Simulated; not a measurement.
Input file:

```
crystal:
  periodic: [false, false, false]
  atoms:
    - {symbol: B, position_ang: [-0.239124, -0.091772, 0.243243]}
    - {symbol: O, position_ang: [0.411684, -1.202109, 0.694891]}
    - {symbol: N, position_ang: [0.300073, 0.694435, -0.779663]}
    - {symbol: H, position_ang: [1.175837, 0.477333, -1.217562]}
    - {symbol: F, position_ang: [-1.419640, 0.254389, 0.789820]}
    - {symbol: H, position_ang: [-0.068233, -1.646734, 1.396163]}
    - {symbol: H, position_ang: [-0.160696, 1.514458, -1.126891]}
basis:
  gaussian: {orbitals: def2-TZVPP}
hamiltonian: {xc: pbe0, dispersion: d4}
output: {orbitals: {seedname: orbitals}}
```

Launched as:

```sh
dft run in.yaml --threads 2 --pin off --events-out ev --progress --plain --max-ram 4352MiB
```

The reactant side of a reaction path; geometry: PBE0-D4/def2-TZVP.

Level of theory: RKS PBE0-D4/def2-TZVPP.

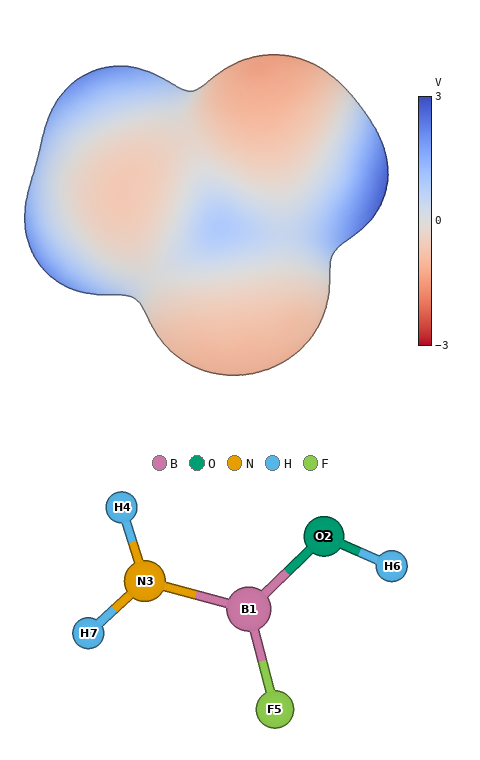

BFH3NO. The molecular electrostatic potential painted on the density surface at 0.002 e/bohr³, seen across its widest extent; the colour scale runs from red (negative) to blue (positive). The bare structure is drawn below in the same view.

**Which sites attract a positive test charge, and which a negative one?**

A positive charge is drawn to the negative regions and a negative charge to the positive ones. The most negative region (about −1.3 V, or −30 kcal/mol for a unit charge) lies over O2, the most positive (about +2.6 V, or +60 kcal/mol for a unit charge) over H6. O2 is a likely acceptor of a hydrogen bond.

Time and hardware: the PBE0-D4/def2-TZVPP run behind this (7 atoms in its input) took 1.4 s of wall time on 2 threads of Intel Xeon Platinum 8488C. The host was shared, so the time is rough. The program was a development build.
